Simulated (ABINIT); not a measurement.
# Zero-point renormalisation of the gap of YP (invented, zincblende type) by perturbation theory

Wanted: Fan–Migdal and Debye–Waller terms at the band edges of YP (invented, zincblende type), and their convergence with the wavevector mesh. The cell was relaxed beforehand at this level; its volume lies 27.6 % under that of the starting entry.

Main program and level: ABINIT 10.8.3; DFT PBEsol, scalar-relativistic, plane waves, PseudoDojo norm-conserving pseudopotentials.

## 1. Starting point

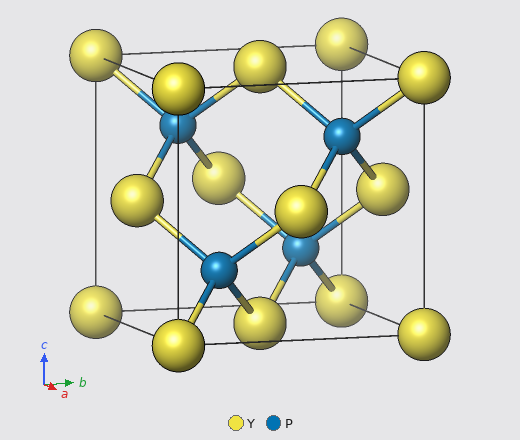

Start, viewed slightly off an axis; yttrium yellow, phosphorus blue. This picture shows the conventional cell, with its axes. Bonds to atoms that aren't drawn are left out. Some periodic images of atoms are drawn too.

## 2. Rough relaxation

The start is far from rest, so a rough relaxation on the coarse mesh comes first.

The input, relax.abi:

```
# relaxation
ionmov 2
optcell 2
ecutsm 0.5
dilatmx 1.15
chkdilatmx 0
ntime 40
tolmxf 1.0d-04
tolvrs 1.0d-14
prtwf 0
prtden 0
chksymtnons 0

# basis, mesh and filling
ecut 36.0
ngkpt 4 4 4
nshiftk 1
shiftk 0.0 0.0 0.0
istwfk *1
occopt 1
nband 8
nstep 100
diemac 9.0
prtebands 0
prtgsr 0

# cell and atoms
acell 9.257725201 9.257725201 9.257725201
rprim 
    -0.7071067812 0.0 0.7071067812
    0.0 0.7071067812 0.7071067812
    -0.7071067812 0.7071067812 0.0
ntypat 2
znucl 39 15
natom 2
typat 1 2
xred 
    0.0 0.0 0.0
    0.25 0.25 0.25
pp_dirpath "./pseudo"
pseudos "Y.upf, P.upf"
```

Launch:

```bash
$ OMP_NUM_THREADS=1 mpirun -n 4 abinit relax.abi > relax.log
```

Numbers of over 12 decimals in the logs are rounded to 6 here.

The log of the run:

```text
- input  file    -> relax.abi
- output file    -> relax.abo
- root for input  files -> relaxi
- root for output files -> relaxo

 Symmetries : space group F-4 3 m (#216); Bravais cF (face-center cubic)
================================================================================
 Values of the parameters that define the memory need of the present run
     intxc =       0    ionmov =       2      iscf =       7    lmnmax =       6
[...]
0.04688    0.09375
           xangst      3.6603210535E-31 -1.1140233849E-30  2.5940788751E-30
[...]
xcart      6.9170043241E-31 -2.1051990953E-30  4.9020986230E-30
                      -2.9395179918E+00  2.9395179918E+00  2.9395179918E+00
             xred      5.3712864690E-31  2.9669829968E-31 -6.5478406428E-31
                       2.5000000000E-01  2.5000000000E-01  2.5000000000E-01
            znucl       39.00000   15.00000

================================================================================
[key lines of the parts left out:]
pressure_GPa:  -3.5550E-04
Total energy (etotal) [Ha]= -4.77797608611267E+01
```

Wall time 72 s (4 MPI ranks of Arm Neoverse V1, shared host); peak memory 0.14 GiB; 4.8 min of CPU time.

The steps of the relaxation:

```csv
step,energy less that of the first step (eV),largest force (eV/Å),volume (Å³)
1,0.0000,0.0000,83.14
2,-0.1605,0.0000,80.57
3,-0.6052,0.0000,50.89
4,-0.9181,0.0000,63.54
5,-0.9482,0.0000,60.73
6,-0.9489,0.0000,60.19
7,-0.9489,0.0000,60.22
```

```
conventional cell, symmetrised  before  after   change
                         a (Å)   6.928  6.222  -10.2 %
                         b (Å)   6.928  6.222  -10.2 %
                         c (Å)   6.928  6.222  -10.2 %
              volume (Å³/atom)   41.57  30.11  -27.6 %
```

Final coordinates:

```xyz
2
Lattice="-3.1111 0.0000 3.1111 0.0000 3.1111 3.1111 -3.1111 3.1111 0.0000" Properties=species:S:1:pos:R:3 pbc="T T T"
Y     0.0000    0.0000    0.0000
P    -1.5555    1.5555    1.5555
```

This step gave:

- free energy: -1300.1535 eV
- volume per atom: 30.11 Å³
- pressure: -3.56e-4 GPa

The cell shrank by 27.6 % in volume.

## 3. Relaxation

Gaps and masses hang on the geometry, which is therefore relaxed at this level first.

relax.abi, as its differences from that of step 2:

```diff
@@ -4,6 +4,5 @@
 ecutsm 0.5
-dilatmx 1.15
-chkdilatmx 0
+dilatmx 1.08
 ntime 40
-tolmxf 1.0d-04
+tolmxf 2.0d-06
 tolvrs 1.0d-14
@@ -27,3 +26,3 @@
 # cell and atoms
-acell 9.257725201 9.257725201 9.257725201
+acell 8.314212422 8.314212422 8.314212422
 rprim
```

The log of the run:

```text
- input  file    -> relax.abi
- output file    -> relax.abo
- root for input  files -> relaxi
- root for output files -> relaxo

 Symmetries : space group F-4 3 m (#216); Bravais cF (face-center cubic)
================================================================================
 Values of the parameters that define the memory need of the present run
     intxc =       0    ionmov =       2      iscf =       7    lmnmax =       6
[...]
0.04688    0.09375
           xangst      0.0000000000E+00  0.0000000000E+00  0.0000000000E+00
[...]
xcart      0.0000000000E+00  0.0000000000E+00  0.0000000000E+00
                      -2.9395179920E+00  2.9395179920E+00  2.9395179920E+00
             xred      0.0000000000E+00  0.0000000000E+00  0.0000000000E+00
                       2.5000000000E-01  2.5000000000E-01  2.5000000000E-01
            znucl       39.00000   15.00000

================================================================================
[key lines of the parts left out:]
pressure_GPa:  -3.5513E-04
Total energy (etotal) [Ha]= -4.77797608664909E+01
```

Elapsed: 8.2 s, on 4 MPI ranks; peak memory 0.1 GiB; 32 s of CPU time.

Little changed from the start: no atom moved by 0.005 Å and no cell edge by 0.1 %.

Numbers from this step:

- pressure: -3.55e-4 GPa

## 4. Ground state

The ground state, with its potential written out for the Sternheimer part of the self-energy.

The input, gs.abi:

```
# ground state
tolvrs 1.0d-16
prtden 1
prtwf 1

# basis, mesh and filling
ecut 36.0
ngkpt 4 4 4
nshiftk 1
shiftk 0.0 0.0 0.0
istwfk *1
occopt 1
nband 8
nstep 100
diemac 9.0
prtebands 0
prtgsr 0

# cell and atoms
acell 8.314212422 8.314212422 8.314212422
rprim 
    -0.7071067812 0.0 0.7071067812
    0.0 0.7071067812 0.7071067812
    -0.7071067812 0.7071067812 0.0
ntypat 2
znucl 39 15
natom 2
typat 1 2
xred 
    0.0 0.0 0.0
    0.25 0.25 0.25
pp_dirpath "./pseudo"
pseudos "Y.upf, P.upf"

prtpot 1
```

Launch:

```bash
$ OMP_NUM_THREADS=1 mpirun -n 4 abinit gs.abi > gs.log
```

The log of the run:

```text
- input  file    -> gs.abi
- output file    -> gs.abo
- root for input  files -> gsi
- root for output files -> gso

 Symmetries : space group F-4 3 m (#216); Bravais cF (face-center cubic)
================================================================================
 Values of the parameters that define the memory need of the present run
     intxc =       0    ionmov =       0      iscf =       7    lmnmax =       6
     lnmax =       6     mgfft =      48  mpssoang =       3    mqgrid =    3001
[...]
wtk        0.01563    0.12500    0.06250    0.09375    0.37500    0.18750
                         0.04688    0.09375
           xangst      0.0000000000E+00  0.0000000000E+00  0.0000000000E+00
[...]
xcart      0.0000000000E+00  0.0000000000E+00  0.0000000000E+00
                      -2.9395179920E+00  2.9395179920E+00  2.9395179920E+00
             xred      0.0000000000E+00  0.0000000000E+00  0.0000000000E+00
                       2.5000000000E-01  2.5000000000E-01  2.5000000000E-01
            znucl       39.00000   15.00000

================================================================================
[key lines of the parts left out:]
pressure_GPa:  -1.2998E-02
```

The job ended after 7.7 s (4 MPI ranks; peak memory 0.1 GiB; 31 s of CPU time).

Numbers from this step:

```yaml
free_energy: -1300.1536 eV
pressure: -0.01300 GPa
```

The run ends at a pressure of -0.01 GPa.

## 5. Phonons and first-order potentials

Phonons and first-order potentials on the 4×4×4 mesh, with the field response for the long-range dipole terms.

The input, dfpt.abi:

```
ndtset 9

# common to the responses
getwfk_filepath "gso_WFK"
nqpt 1
kptopt 3
rfphon 1
rfatpol 1 2
rfdir 1 1 1
tolvrs 1.0d-08
prtpot 1
prtwf 0
prepgkk 0

# d/dk
qpt1 0.0 0.0 0.0
kptopt1 2
rfphon1 0
rfelfd1 2
iscf1 -3
tolvrs1 0.0
tolwfr1 1.0d-18
prtwf1 1
prtpot1 0

# zone centre: displacements and field
qpt2 0.0 0.0 0.0
kptopt2 2
rfelfd2 3
getddk2 1

# the other wavevectors
qpt3 0.25 0.0 0.0
qpt4 0.5 0.0 0.0
qpt5 0.25 0.25 0.0
qpt6 0.5 0.25 0.0
qpt7 -0.25 0.25 0.0
qpt8 0.5 0.5 0.0
qpt9 -0.25 0.5 0.25
getwfq_filepath3 "gso_WFK"
getwfq_filepath4 "gso_WFK"
getwfq_filepath5 "gso_WFK"
getwfq_filepath6 "gso_WFK"
getwfq_filepath7 "gso_WFK"
getwfq_filepath8 "gso_WFK"
getwfq_filepath9 "gso_WFK"

# basis, mesh and filling
ecut 36.0
ngkpt 4 4 4
nshiftk 1
shiftk 0.0 0.0 0.0
istwfk *1
occopt 1
nband 8
nstep 100
diemac 9.0
prtebands 0
prtgsr 0

# cell and atoms
acell 8.314212422 8.314212422 8.314212422
rprim 
    -0.7071067812 0.0 0.7071067812
    0.0 0.7071067812 0.7071067812
    -0.7071067812 0.7071067812 0.0
ntypat 2
znucl 39 15
natom 2
typat 1 2
xred 
    0.0 0.0 0.0
    0.25 0.25 0.25
pp_dirpath "./pseudo"
pseudos "Y.upf, P.upf"
```

Launch:

```bash
$ OMP_NUM_THREADS=1 mpirun -n 4 abinit dfpt.abi > dfpt.log
```

The log of the run:

```text
- input  file    -> dfpt.abi
- output file    -> dfpt.abo
- root for input  files -> dfpti
- root for output files -> dfpto

 DATASET    1 : space group F-4 3 m (#216); Bravais cF (face-center cubic)
================================================================================
 Values of the parameters that define the memory need for DATASET  1 (RF).
     intxc =       0      iscf =      -3    lmnmax =       6     lnmax =       6
     mgfft =      48  mpssoang =       3    mqgrid =    3001     natom =       2
[...]
[...]
                       outvars : Printing only first  50 k-points.
           xangst      0.0000000000E+00  0.0000000000E+00  0.0000000000E+00
[...]
xcart      0.0000000000E+00  0.0000000000E+00  0.0000000000E+00
                      -2.9395179920E+00  2.9395179920E+00  2.9395179920E+00
             xred      0.0000000000E+00  0.0000000000E+00  0.0000000000E+00
                       2.5000000000E-01  2.5000000000E-01  2.5000000000E-01
            znucl       39.00000   15.00000

================================================================================
```

The job ended after 12 min (4 MPI ranks; peak memory 0.16 GiB; 50 min of CPU time).

ε∞:

```
7.17 0.00 0.00
0.00 7.17 0.00
0.00 0.00 7.17
```

The ε∞ is isotropic, 7.17.

## 6. Bands for the sum, k-mesh 4×4×4

The sum over wavevectors needs wavefunctions at k + q, with a few empty bands.

The input, nscf4_18.abi:

```
# bands on the mesh of the sum
iscf -2
getden_filepath "gso_DEN"
tolwfr 1.0d-16
nbdbuf 4
prtwf 1

# basis, mesh and filling
ecut 36.0
ngkpt 4 4 4
nshiftk 1
shiftk 0.0 0.0 0.0
istwfk *1
occopt 1
nband 22
nstep 100
diemac 9.0
prtebands 0
prtgsr 0

# cell and atoms
acell 8.314212422 8.314212422 8.314212422
rprim 
    -0.7071067812 0.0 0.7071067812
    0.0 0.7071067812 0.7071067812
    -0.7071067812 0.7071067812 0.0
ntypat 2
znucl 39 15
natom 2
typat 1 2
xred 
    0.0 0.0 0.0
    0.25 0.25 0.25
pp_dirpath "./pseudo"
pseudos "Y.upf, P.upf"
```

Launch:

```bash
$ OMP_NUM_THREADS=1 mpirun -n 4 abinit nscf4_18.abi > nscf4_18.log
```

The log of the run:

```text
- input  file    -> nscf4_18.abi
- output file    -> nscf4_18.abo
- root for input  files -> nscf4_18i
- root for output files -> nscf4_18o

 Symmetries : space group F-4 3 m (#216); Bravais cF (face-center cubic)
================================================================================
 Values of the parameters that define the memory need of the present run
     intxc =       0    ionmov =       0      iscf =      -2    lmnmax =       6
     lnmax =       6     mgfft =      48  mpssoang =       3    mqgrid =    3001
[...]
typat      1  2
              wtk        0.01563    0.12500    0.06250    0.09375    0.37500    0.18750
                         0.04688    0.09375
           xangst      0.0000000000E+00  0.0000000000E+00  0.0000000000E+00
[...]
xcart      0.0000000000E+00  0.0000000000E+00  0.0000000000E+00
                      -2.9395179920E+00  2.9395179920E+00  2.9395179920E+00
             xred      0.0000000000E+00  0.0000000000E+00  0.0000000000E+00
                       2.5000000000E-01  2.5000000000E-01  2.5000000000E-01
            znucl       39.00000   15.00000

================================================================================
```

The job ended after 7.9 s (4 MPI ranks; peak memory 0.08 GiB; 31 s of CPU time).

Numbers from this step:

| Property | Result |
| --- | --- |
| gap on the mesh of this run | 1.515 eV |

## 7. The electron–phonon self-energy, k-mesh 4×4×4, fine mesh 4×4×4

The Fan–Migdal and Debye–Waller terms at the band edges. High empty bands enter by the Sternheimer equation, and the divergence of polar coupling at the zone centre is integrated analytically.

The input, eph_q4.abi:

```
# electron-phonon self-energy
optdriver 7
eph_task 4
getddb_filepath "merged_DDB"
getdvdb_filepath "merged_DVDB"
getwfk_filepath "nscf4_18o_WFK"
getpot_filepath "gso_POT"
ddb_ngqpt 4 4 4
eph_ngqpt_fine 4 4 4
eph_stern 1
eph_intmeth 1
zcut 0.01 eV
tmesh 0.0 100.0 9
gw_qprange 0
symsigma 1
eph_frohl_ntheta 12
nfreqsp 241
freqspmax 2.4 eV
prtphdos 0
mixprec 1
boxcutmin 1.1
tolwfr 1.0d-14

# basis, mesh and filling
ecut 36.0
ngkpt 4 4 4
nshiftk 1
shiftk 0.0 0.0 0.0
istwfk *1
occopt 1
nband 18
nstep 100
diemac 9.0
prtebands 0
prtgsr 0

# cell and atoms
acell 8.314212422 8.314212422 8.314212422
rprim 
    -0.7071067812 0.0 0.7071067812
    0.0 0.7071067812 0.7071067812
    -0.7071067812 0.7071067812 0.0
ntypat 2
znucl 39 15
natom 2
typat 1 2
xred 
    0.0 0.0 0.0
    0.25 0.25 0.25
pp_dirpath "./pseudo"
pseudos "Y.upf, P.upf"
```

The input, mrgddb.in:

```
merged_DDB
merged
8
dfpto_DS2_DDB
dfpto_DS3_DDB
dfpto_DS4_DDB
dfpto_DS5_DDB
dfpto_DS6_DDB
dfpto_DS7_DDB
dfpto_DS8_DDB
dfpto_DS9_DDB
```

The input, mrgdv.in:

```
merged_DVDB
merged
28
dfpto_DS2_POT1
dfpto_DS2_POT4
dfpto_DS3_POT1
dfpto_DS3_POT2
dfpto_DS3_POT4
dfpto_DS3_POT5
dfpto_DS4_POT1
dfpto_DS4_POT2
dfpto_DS4_POT4
dfpto_DS4_POT5
dfpto_DS5_POT1
dfpto_DS5_POT4
dfpto_DS6_POT1
dfpto_DS6_POT2
dfpto_DS6_POT3
dfpto_DS6_POT4
dfpto_DS6_POT5
dfpto_DS6_POT6
dfpto_DS7_POT1
dfpto_DS7_POT3
dfpto_DS7_POT4
dfpto_DS7_POT6
dfpto_DS8_POT1
dfpto_DS8_POT4
dfpto_DS9_POT1
dfpto_DS9_POT2
dfpto_DS9_POT4
dfpto_DS9_POT5
```

Launch:

```bash
$ OMP_NUM_THREADS=1 mpirun -n 4 abinit eph_q4.abi > eph_q4.log
```

The log of the run:

```text
- input  file    -> eph_q4.abi
- output file    -> eph_q4.abo
- root for input  files -> eph_q4i
- root for output files -> eph_q4o

 Symmetries : space group F-4 3 m (#216); Bravais cF (face-center cubic)
================================================================================
 Values of the parameters that define the memory need of the present run
     intxc =       0    ionmov =       0      iscf =       7    lmnmax =       6
     lnmax =       6     mgfft =      27  mpssoang =       3    mqgrid =    3001
[...]
tolwfr      1.00000000E-14
            tmesh      0.00000000E+00  1.00000000E+02  9.00000000E+00
            typat      1  2
           xangst      0.0000000000E+00  0.0000000000E+00  0.0000000000E+00
[...]
xcart      0.0000000000E+00  0.0000000000E+00  0.0000000000E+00
                      -2.9395179920E+00  2.9395179920E+00  2.9395179920E+00
             xred      0.0000000000E+00  0.0000000000E+00  0.0000000000E+00
                       2.5000000000E-01  2.5000000000E-01  2.5000000000E-01
             zcut      3.67493222E-04 Hartree
            znucl       39.00000   15.00000

================================================================================
```

It took 5.8 s on 4 MPI ranks; peak memory 0.09 GiB.

Bands 1 to 8 are filled; E_QP and Z are left blank where the level sits near a pole and the linearised equation fails. Self energy, by row:

```csv
T (K),k1,k2,k3,band,E_KS (eV),E_QP (eV),E_QP - E_KS (eV),Re Sigma(E_KS) (eV),Im Sigma(E_KS) (eV),Z,Fan-Migdal (eV),Debye-Waller (eV)
0,0.5,0.5,0,7,3.657,3.728,0.071,0.081,-0.008,0.876,-0.179,0.26
0,0.5,0.5,0,8,3.657,3.728,0.071,0.081,-0.008,0.876,-0.179,0.26
0,0.5,0.5,0,9,5.173,5.117,-0.056,-0.073,-0.004,0.767,-0.188,0.115
300,0.5,0.5,0,7,3.657,3.754,0.097,0.152,-0.049,0.634,-1.422,1.575
300,0.5,0.5,0,8,3.657,3.754,0.097,0.152,-0.049,0.634,-1.422,1.575
300,0.5,0.5,0,9,5.173,5.096,-0.077,-0.077,-0.025,0.996,-0.915,0.838
600,0.5,0.5,0,7,3.657,3.781,0.124,0.238,-0.102,0.519,-2.869,3.107
600,0.5,0.5,0,8,3.657,3.781,0.124,0.238,-0.102,0.519,-2.869,3.107
600,0.5,0.5,0,9,5.173,-,-,-0.086,-0.064,-,-1.75,1.663
```

Non-adiabatic Allen-Heine-Cardona theory, fixed cell. The shift of the fundamental gap, on the mass shell by temperature:

```csv
temperature (K),"shift of the fundamental gap, on the mass shell (meV)"
0,-154
100,-169
200,-198
300,-229
400,-261
500,-293
600,-324
700,-357
800,-389
```

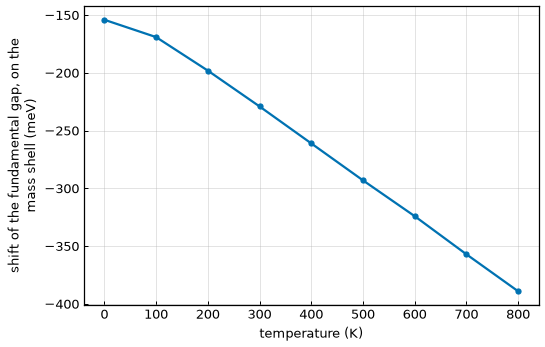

Shift of the fundamental gap, on the mass shell, plotted against temperature.

## 8. The electron–phonon self-energy, k-mesh 8×8×8, fine mesh 8×8×8

A denser mesh for the sum, with the potentials interpolated from the coarse one.

eph_q8.abi, as its differences from eph_q4.abi of step 7:

```diff
@@ -5,6 +5,6 @@
 getdvdb_filepath "merged_DVDB"
-getwfk_filepath "nscf4_18o_WFK"
+getwfk_filepath "nscf8_18o_WFK"
 getpot_filepath "gso_POT"
 ddb_ngqpt 4 4 4
-eph_ngqpt_fine 4 4 4
+eph_ngqpt_fine 8 8 8
 eph_stern 1
@@ -25,3 +25,3 @@
 ecut 36.0
-ngkpt 4 4 4
+ngkpt 8 8 8
 nshiftk 1
```

Launch:

```bash
$ OMP_NUM_THREADS=1 mpirun -n 4 abinit eph_q8.abi > eph_q8.log
```

The log of the run:

```text
- input  file    -> eph_q8.abi
- output file    -> eph_q8.abo
- root for input  files -> eph_q8i
- root for output files -> eph_q8o

 Symmetries : space group F-4 3 m (#216); Bravais cF (face-center cubic)
================================================================================
 Values of the parameters that define the memory need of the present run
     intxc =       0    ionmov =       0      iscf =       7    lmnmax =       6
     lnmax =       6     mgfft =      27  mpssoang =       3    mqgrid =    3001
[...]
tolwfr      1.00000000E-14
            tmesh      0.00000000E+00  1.00000000E+02  9.00000000E+00
            typat      1  2
           xangst      0.0000000000E+00  0.0000000000E+00  0.0000000000E+00
[...]
xcart      0.0000000000E+00  0.0000000000E+00  0.0000000000E+00
                      -2.9395179920E+00  2.9395179920E+00  2.9395179920E+00
             xred      0.0000000000E+00  0.0000000000E+00  0.0000000000E+00
                       2.5000000000E-01  2.5000000000E-01  2.5000000000E-01
             zcut      3.67493222E-04 Hartree
            znucl       39.00000   15.00000

================================================================================
```

Elapsed: 18 s, on 4 MPI ranks; peak memory 0.12 GiB; 71 s of CPU time.

Bands 1 to 8 are filled; E_QP and Z are left blank where the level sits near a pole and the linearised equation fails. Self energy, by row:

```csv
T (K),k1,k2,k3,band,E_KS (eV),E_QP (eV),E_QP - E_KS (eV),Re Sigma(E_KS) (eV),Im Sigma(E_KS) (eV),Z,Fan-Migdal (eV),Debye-Waller (eV)
0,0.5,0.5,0,7,3.657,3.705,0.048,0.059,-0.003,0.821,-0.214,0.272
0,0.5,0.5,0,8,3.657,3.705,0.048,0.059,-0.003,0.821,-0.214,0.272
0,0.5,0.5,0,9,5.173,5.13,-0.042,-0.053,-0.003,0.79,-0.176,0.122
300,0.5,0.5,0,7,3.657,-,-,0.158,-0.027,-,-2.094,2.252
300,0.5,0.5,0,8,3.657,-,-,0.158,-0.027,-,-2.094,2.252
300,0.5,0.5,0,9,5.173,5.122,-0.051,-0.077,-0.017,0.665,-1.306,1.229
600,0.5,0.5,0,7,3.657,-,-,0.282,-0.055,-,-4.18,4.462
600,0.5,0.5,0,8,3.657,-,-,0.282,-0.055,-,-4.18,4.462
600,0.5,0.5,0,9,5.173,5.11,-0.063,-0.115,-0.038,0.548,-2.561,2.446
```

Non-adiabatic Allen-Heine-Cardona theory, fixed cell. The shift of the fundamental gap, on the mass shell by temperature:

```
temperature (K)  shift of the fundamental gap, on the mass shell (meV)
              0                                                   -112
            100                                                   -138
            200                                                   -183
            300                                                   -235
            400                                                   -288
            500                                                   -342
            600                                                   -397
            700                                                   -452
            800                                                   -508
```

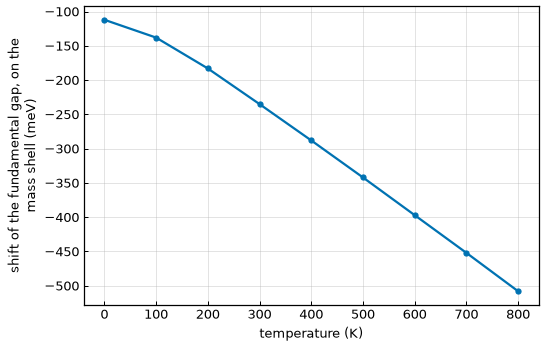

Shift of the fundamental gap, on the mass shell, plotted against temperature.

On the mass shell the zero-point shift moves by +42 meV from the mesh before.

(Continued in part 2 of 3.)

[Launcher and loader lines and one remark on files are left out of these logs.]

[Logs are printed without paths, hosts, clocks, repeated set-up lines and the standing remarks that a program may print on its own settings, such as how far it seeks lower states.]

[Hosts, paths, dates, database ids (printed as entryN), source tags and the programs' standing remarks are cut or masked in the printed files.]
